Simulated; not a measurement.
Consider C2H2F2HfO (SMILES C#[C][Hf]([OH])([F])[F]).

```xyz
8

C     2.1823   -1.0188   -0.7415
C     1.2031   -0.4083   -0.3647
Hf   -0.5321    0.7294    0.3194
O    -2.0436   -0.4188    0.2990
F    -0.7971    2.2111   -0.8454
F    -0.1962    1.3680    2.0804
H     3.0435   -1.5550   -1.0728
H    -2.8598   -0.9076    0.3255
```

Geometry: PBE0-D4/def2-TZVP; core potentials replace the inner electrons of Hf.

These are results of an electronic-structure code, RKS PBE0-D4/def2-TZVPP, not measurements.

**What will maps of the electron density and electron localisation function show?**

C–C (1.21 Å): ρ at the midpoint is about 2.9 e/Å³; the ELF peaks at about 0.85 between the atoms: a short, multiple covalent bond.
Hf–O (1.90 Å): the density is about 0.92 e/Å³ at the midpoint; the ELF peaks at about 0.80 in the valence shell of O, 0.5 Å from its nucleus, and drops to about 0.20 between the two atoms.
C–Hf (2.18 Å): the density is about 0.66 e/Å³ at the midpoint; the ELF peaks at about 0.95 in the valence shell of C, 0.7 Å from its nucleus, and is about 0.35 at the midpoint.
O–H (0.95 Å): the density is about 3.9 e/Å³ at the midpoint; the ELF climbs to about 1 towards the hydrogen, as it does in any bond to H; a covalent bond by its length.

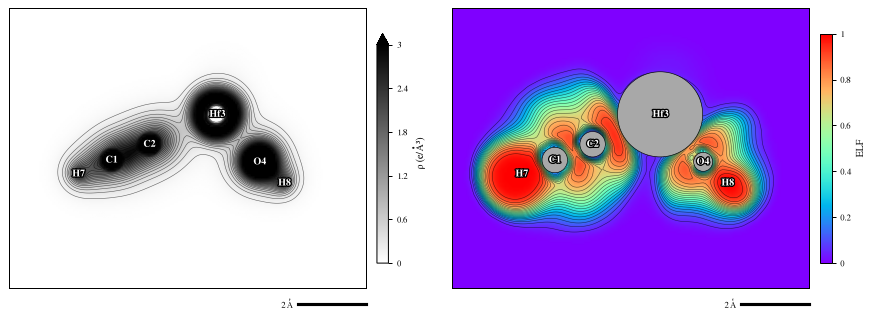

Computed electron density and electron localisation function on the plane of atoms C2, Hf3 and O4, in this order. Grey discs cover the atomic cores in the ELF map. 

Time and hardware: the PBE0-D4/def2-TZVPP single point behind this (8 atoms in its input) needed 2.8 s on 4 threads of Arm Neoverse V2. The command was `dft run in.yaml --threads 4 --pin off --events-out ev --progress --plain --max-ram 10444MiB`. The host was shared with other jobs. The program was a development build.
